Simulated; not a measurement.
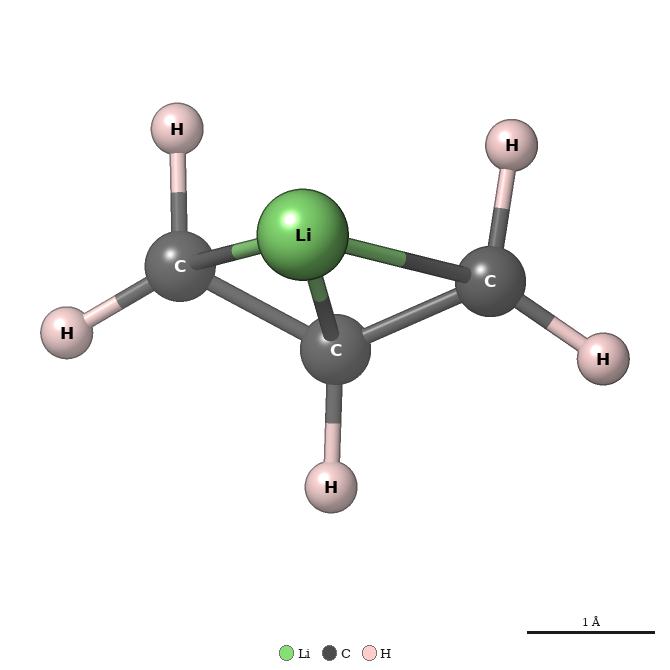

Distant atoms are faded towards the background colour. Computed geometry: PBE0-D4/def2-TZVP optimisation. No frequency run is at hand to confirm it as a minimum. Masses are those of the most abundant isotopes; constants are for the rigid equilibrium geometry.

> Classify the rotor and give the rotational constants (GHz).

An asymmetric top (Cs): A = 18.2, B = 8.90, C = 7.10 GHz. Ray's parameter κ is −0.68, nearer the prolate limit.

Cost: the PBE0-D4/def2-TZVP run behind this (9 atoms in its input) took 17 s of wall time on 2 threads of Intel Xeon Platinum 8259CL. The host was shared with other jobs. The program was a development build.
